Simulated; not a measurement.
# FGe₂H₃O: what the fields show

Input

```
crystal:
  periodic: [false, false, false]
  atoms:
    - { symbol: F, position_ang: [-2.3483, -0.5728, -0.3629] }
    - { symbol: Ge, position_ang: [-0.8244, 0.0781, -0.8538] }
    - { symbol: O, position_ang: [0.4149, -1.0449, -0.3037] }
    - { symbol: Ge, position_ang: [0.8678, 0.2397, 0.9097] }
    - { symbol: H, position_ang: [-0.5256, 0.4837, -2.3365] }
    - { symbol: H, position_ang: [0.3227, -0.1977, 2.3209] }
    - { symbol: H, position_ang: [2.1542, 0.9458, 0.5805] }
basis:
  gaussian: { orbitals: def2-SVP }
hamiltonian:
  xc: b3lyp
  dispersion: d4
relax:
  f_tol: 0.02
  max_steps: 50
output:
  orbitals: {}
```

Run with:

```sh
dft run input.yaml --threads 2 --pin off --max-ram 3072MiB --backend cpu --events-out ev --progress --plain --runs-dir out
```

The fields are those of the run's last geometry, not of the input's.

Level of theory: RKS B3LYP-D4/def2-SVP.

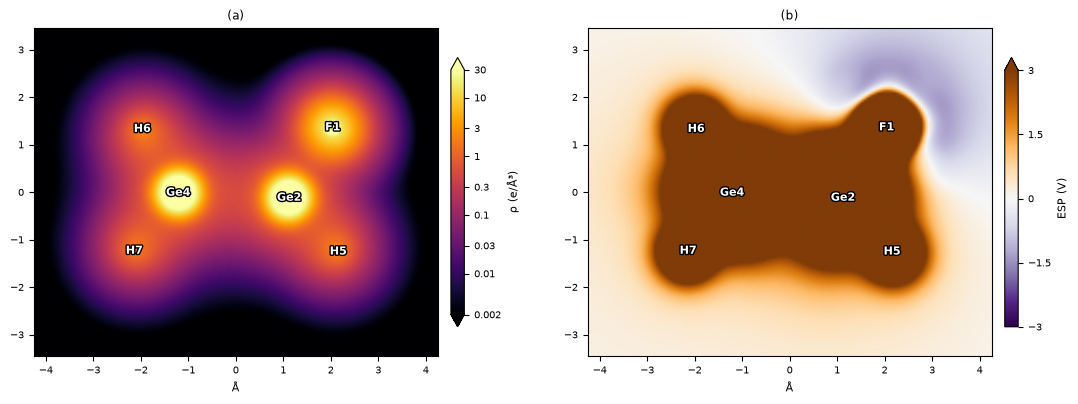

Figure 1. (a) total electron density; (b) electrostatic potential on the plane of atoms Ge2, Ge4 and H6.

Q: Read the bonding off the picture.

A: The plane passes through F, Ge and H nuclei. Ge–F (1.75 Å): the density is about 0.88 e/Å³ at the midpoint. Ge–Ge (2.34 Å): ρ is about 0.53 e/Å³ halfway. Ge–H (1.54 Å): the density is about 1.1 e/Å³ at the midpoint. In this plane, outside the dense part of the molecule, the potential is most negative (−1.4 V) near F1.

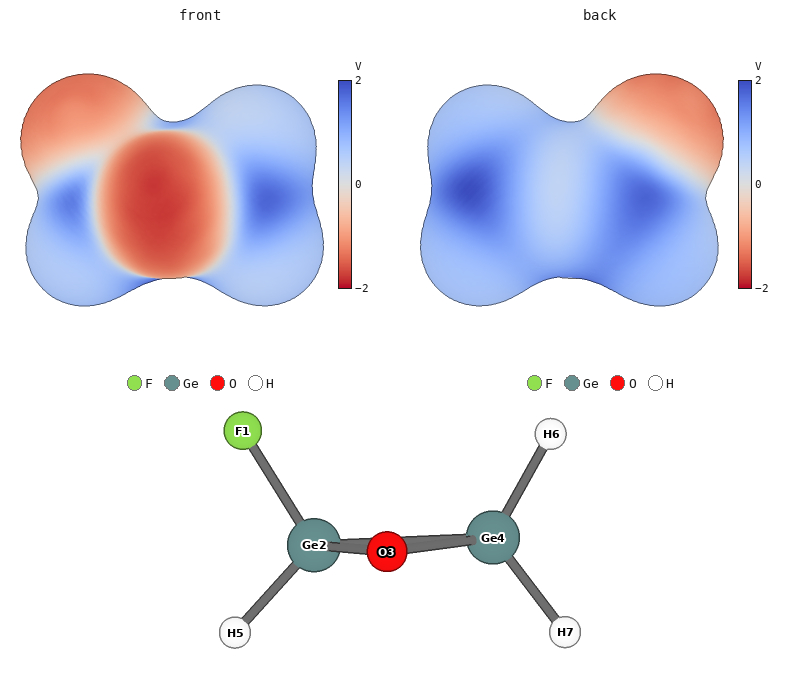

Figure 2. The electrostatic potential painted on the density surface at 0.002 e/bohr³, seen from the front and from behind; the colour scale runs from red (negative) to blue (positive). The bare structure is drawn below in the same view.

Q: Which sites attract a positive test charge, and which a negative one?

A: A positive charge is drawn to the negative regions and a negative charge to the positive ones. The most negative region (about −1.8 V) lies over O3, the most positive (about +1.9 V) over Ge4. O3 is a likely acceptor of a hydrogen bond.

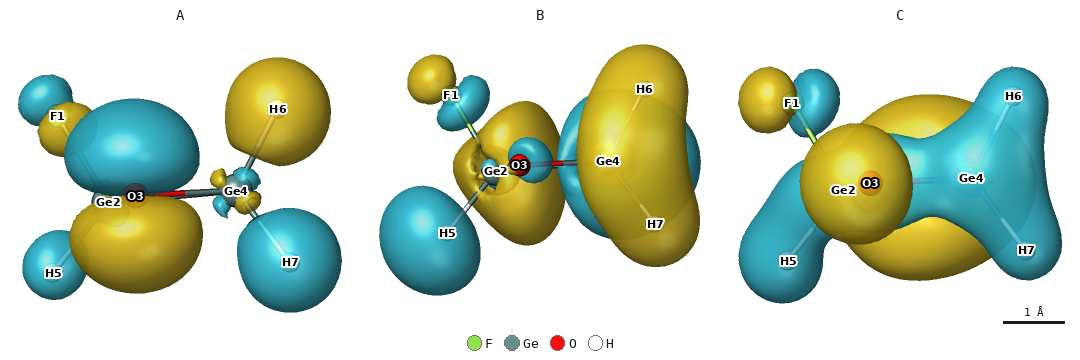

Figure 3. Three frontier orbitals at ±0.08 Å⁻³ᐟ² (yellow and cyan are the two phases), in no order.

Q: Which picture is the HOMO−1, the HOMO and the LUMO?

A: A is the HOMO−1 (−8.17 eV). It lies mainly on O3 (about 65 %), Ge4 (about 10 %) and Ge2 (about 5 %); largely a lone pair of O3. C is the HOMO (−6.94 eV). By Hirshfeld shares it lies mainly on O3 (about 30 %), Ge4 (about 30 %) and Ge2 (about 30 %). B is the LUMO (−1.96 eV). It lies mainly on Ge4 (about 40 %), Ge2 (about 30 %) and H5 (about 10 %).

Q: What is the HOMO–LUMO gap?

A: 4.98 eV between the orbital energies.

The B3LYP-D4/def2-SVP relaxation behind this (7 atoms in its input) took 28 s on 2 threads of Arm Neoverse V1, with a peak memory of 0.26 GiB. The host was shared with other jobs. The program was a development build.
